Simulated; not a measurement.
## Run report: ThP, single-point calculation

System: ThP (Fm-3m, 2 atoms in the cell).
Method: DFT, r2SCAN, paw_fr, spin-orbit coupling.

The structure was built on a prototype by a generator; it need not be a known phase. The run did not end well. Figures and captions count atoms from 1; the log counts them from 0 in places.

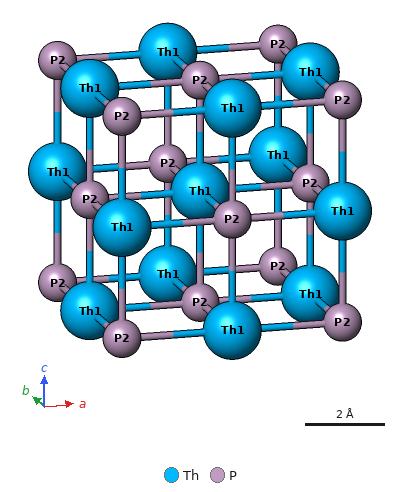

**Figure 1.** The structure as given in the input (ball-and-stick view of the cell 4 times as large as that of the calculation, set on its symmetry axes, seen slightly off an axis; atoms are numbered from 1 in the order of the input).

**The input**
```yaml
crystal:
  lattice:
    - [4.1494410547, 0.0, 0.0]
    - [0.0, 4.1494410547, 0.0]
    - [2.0747205273, 2.0747205273, 2.9340979079]
  atoms:
    - { symbol: Th, position: [0.5, 0.5, 0.0], spin: 1.0, spin_axis: [0, 0, 1] }
    - { symbol: P, position: [0.0, 0.0, 0.0], spin: 1.0, spin_axis: [0, 0, 1] }
basis:
  ecutwfc: 500
kpoints:
  mp_grid: { grid: [8, 8, 12] }
hamiltonian:
  xc: r2scan
  pseudopotentials: { kind: paw_fr }
scf:
  occupations: { method: gaussian, width: 0.1 }
  mixing: { preconditioner: kerker_dos }
output:
  forces: true
  eigenvalues: true
  stress: true
magnetization:
  noncollinear: true
  spin_orbit: true
```

Run on 2 threads of Arm Neoverse V2, 24 GiB of memory available, shared host.

Run as:
```bash
dft run input.yaml --threads 2 --pin off --max-ram 5632MiB --backend cpu --events-out ev --progress --plain --runs-dir out
```

**The program's output**
```
Warning: crystal.symmetry: narrowed to the stabiliser of the k-point mesh — unitary ops 8 → 2, anti-unitary 8 → 2; excluded 12 operations that carry a point of the 8×8×12 mesh (shift [0, 0, 0]) off the mesh (the run samples exactly the mesh kpoints.mp_grid names, as under crystal.symmetry.detect: false, and its converged state has the mesh's symmetry, not the crystal's; ε∞, the Born charges and the force constants of a linear response (`dielectric:` by the response, `phonons.method: dfpt`) are averaged over those of the crystal's operations that the state keeps within a tolerance, where `mesh_tensors`, `unaveraged_element` or `gamma_mean_max_change_ev_ang2` stands beside them; a row that `dielectric.field_direction` solves alone is averaged likewise, with nothing beside; a Γ-centred mesh of equal divisions is mapped onto itself by every operation and keeps the whole group, as does a half-shifted one under kpoints.further_shifts: images)
Engine: dft, aarch64-unknown-linux-gnu
Pseudopotentials: kind: paw_fr
Pseudopotential: Th, paw_fr, valence charge 12, recommended cutoff 500 eV (meta_gga), Th.paw#standard-fr
Pseudopotential: P, paw_fr, valence charge 5, recommended cutoff 500 eV (meta_gga), P.paw#standard-fr
Functional definition: r2SCAN
  parameter k0 = 0.174
  parameter k1 = 0.065
  parameter a1 = 4.9479
  exchange = r2scan_x(k0 = k0, k1 = k1, a1 = a1)
  correlation = r2scan_c
Crystal: 2 atoms, lattice volume = 50.519 Å³
Basis set: ecut = 500 eV, 1243 PW (Γ), exchange–correlation on 128×128×128 points (64 copies of the dense FFT grid, shifted against one another)
Bands: 26, of which v1, the nominal top of the filled ones, is band 17 counted from 1 (16 counted from 0)
Symmetry: 2 space group operations + 2 with time reversal
k-points: 222 of 768 (time reversal used)
Projection manifold: j_resolved (fully-relativistic pseudo-atomic orbitals)
Non-local potential: Th, projectors of the file, l = 0: 3, l = 1: 4, l = 2: 4, l = 3: 6
Non-local potential: P, projectors of the file, l = 0: 2, l = 1: 4, l = 2: 4
PAW form: soft (Blöchl's): semilocal exchange-correlation on the pseudo side does not see the compensation charge
PAW frozen core: Th, regenerated for the run's functional (the file was generated under x = pbe(κ = 0.804, μ = 0.2195149727645171), c = pbe(β = 0.06672455060314922))
PAW frozen core: P, regenerated for the run's functional (the file was generated under x = pbe(κ = 0.804, μ = 0.2195149727645171), c = pbe(β = 0.06672455060314922))
PAW one-centre angular grid: Th, 974 points (default); XC on 224 Gauss nodes
PAW one-centre angular grid: P, 302 points (default); XC on 160 Gauss nodes
Initial density: superposition of atomic densities (chi_scale 0.1, normalization cell, long waves kept (reshape's long-wave potential 0.00 eV rms))
Starting moments: Σ|m| = 2 μB on 2 of 2 sites
Initial wavefunctions: pseudopotential atomic-orbital guess
Functional: x = r2scan, c = r2scan; τ floored in thin density (d = 2e-4 eV/Å³)
spin=Noncollinear: DOS-adaptive Kerker preconditioning applied to the charge; magnetization (m_x, m_y, m_z) channels mix plain (no charge-response kernel on spin).
SCF iter   1: F=—  HF=-13975.331650 eV  |F-HF|=—  |Δ(HF+E_count)|=         —  Δρ=4.61e-2  dr2=7.00e-1  dr2_τ=1.10e-2  dr2_m=2.46e-1  ethr=3.10e-3  |M|=3.08e-1 ∫|m|=3.09e-1 μB  |m|>n=0.0e0 m-floor=0.0e0 τ_xc=2.1e-18  β_m=1.00  ⟨swp⟩=6.6  Hψ=38035  notcnv=0  defer=30
SCF iter   2: F=—  HF=-13975.770193 eV  |F-HF|=—  |Δ(HF+E_count)|=   4.39e-1  Δρ=2.11e-2  dr2=3.36e-1  dr2_τ=4.68e-3  dr2_m=3.92e-3  ethr=3.10e-3  |M|=9.16e-2 ∫|m|=9.30e-2 μB  |m|>n=0.0e0 m-floor=0.0e0 τ_xc=8.1e-5  β_m=1.00  ⟨swp⟩=2.8  Hψ=11158  notcnv=0  defer=817  κ⁻¹=1.0e0(r=1)
SCF iter   3: F=—  HF=-13975.767605 eV  |F-HF|=—  |Δ(HF+E_count)|=   2.59e-3  Δρ=7.55e-3  dr2=2.58e-2  dr2_τ=1.90e-3  dr2_m=2.27e-4  ethr=1.98e-3  |M|=4.77e-2 ∫|m|=4.92e-2 μB  |m|>n=0.0e0 m-floor=0.0e0 τ_xc=4.7e-5  β_m=1.00  ⟨swp⟩=4.3  Hψ=11182  notcnv=0  defer=818  κ⁻¹=1.6e-3(r=2)
SCF iter   4: F=—  HF=-13975.775051 eV  |F-HF|=—  |Δ(HF+E_count)|=   7.45e-3  Δρ=7.32e-3  dr2=4.40e-2  dr2_τ=3.66e-4  dr2_m=2.89e-5  ethr=1.52e-4  |M|=2.78e-2 ∫|m|=3.40e-2 μB  |m|>n=0.0e0 m-floor=0.0e0 τ_xc=2.8e-5  β_m=1.00  ⟨swp⟩=3.1  Hψ=12776  notcnv=0  defer=822  κ⁻¹=5.9e-4(r=3)
SCF iter   5: F=—  HF=-13975.773312 eV  |F-HF|=—  |Δ(HF+E_count)|=   1.74e-3  Δρ=1.20e-3  dr2=1.28e-3  dr2_τ=5.72e-5  dr2_m=6.12e-6  ethr=1.52e-4  |M|=1.90e-2 ∫|m|=2.57e-2 μB  |m|>n=0.0e0 m-floor=0.0e0 τ_xc=1.7e-5  β_m=0.94  ⟨swp⟩=3.3  Hψ=10498  notcnv=0  defer=828
Mixer restart at iter 5: flushing history
spin-set hold released at iteration 5 (site moments contracting): the magnetisation degrees of freedom join the quasi-Newton model from the next iteration; the mixer history was flushed
SCF iter   6: F=—  HF=-13975.773541 eV  |F-HF|=—  |Δ(HF+E_count)|=   2.29e-4  Δρ=9.15e-4  dr2=7.17e-4  dr2_τ=1.67e-5  dr2_m=3.64e-6  ethr=7.50e-6  |M|=1.34e-2 ∫|m|=1.91e-2 μB  |m|>n=0.0e0 m-floor=0.0e0 τ_xc=9.7e-6  β_m=1.07  ⟨swp⟩=2.5  Hψ=7823  notcnv=0  defer=828  κ⁻¹=1.0e0(r=1)
SCF iter   7: F=—  HF=-13975.773824 eV  |F-HF|=—  |Δ(HF+E_count)|=   2.83e-4  Δρ=5.04e-4  dr2=1.91e-4  dr2_τ=2.24e-6  dr2_m=7.20e-7  ethr=4.22e-6  |M|=4.49e-3 ∫|m|=7.00e-3 μB  |m|>n=0.0e0 m-floor=0.0e0 τ_xc=1.8e-6  β_m=0.63  ⟨swp⟩=2.0  Hψ=8623  notcnv=0  defer=828  κ⁻¹=1.6e-1(r=2)
SCF iter   8: F=—  HF=-13975.774036 eV  |F-HF|=—  |Δ(HF+E_count)|=   2.13e-4  Δρ=2.99e-4  dr2=6.15e-5  dr2_τ=3.28e-7  dr2_m=1.30e-7  ethr=1.13e-6  |M|=7.10e-4 ∫|m|=8.19e-4 μB  |m|>n=0.0e0 m-floor=0.0e0 τ_xc=1.1e-7  β_m=1.11  ⟨swp⟩=2.0  Hψ=8525  notcnv=0  defer=828  κ⁻¹=9.5e-3(r=3)
```

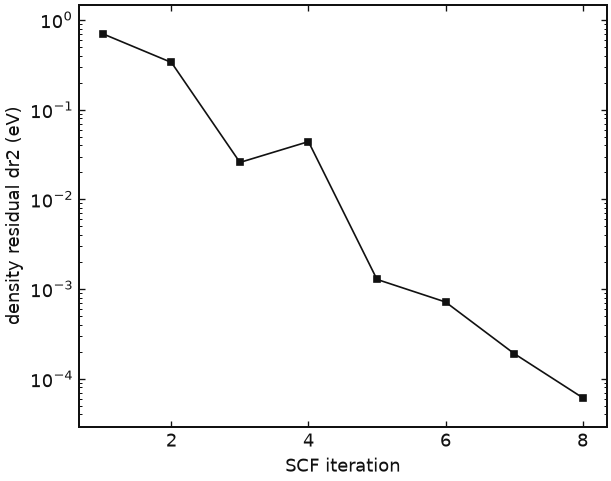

**Figure 2.** Convergence of the self-consistent field: density residual dr2 against the SCF iteration. The run ended after 8 iterations.

```
Error: SIGTERM received: cancelled by the caller after 8 completed SCF iterations
```

**What the run reported**

- outcome: stopped at the time limit
- space group (tolerance 0.01 Å): Fm-3m (225)
- wall time: 54 s (CPU time 1.8 min)
- peak memory: 1.2 GiB

**What went wrong**

Settings chosen away from the usual ones: magnetization set to {"spin_polarized": true}; hamiltonian.pseudopotentials set to {"kind": "paw_fr"}; magnetization set to {"noncollinear": true, "spin_orbit": true} (from {"spin_polarized": true}); scf.mixing.preconditioner set to kerker_dos. The run was cut off by its time limit, so the output is incomplete. Warnings of the run: the k-point mesh lowers the symmetry that the run can use.
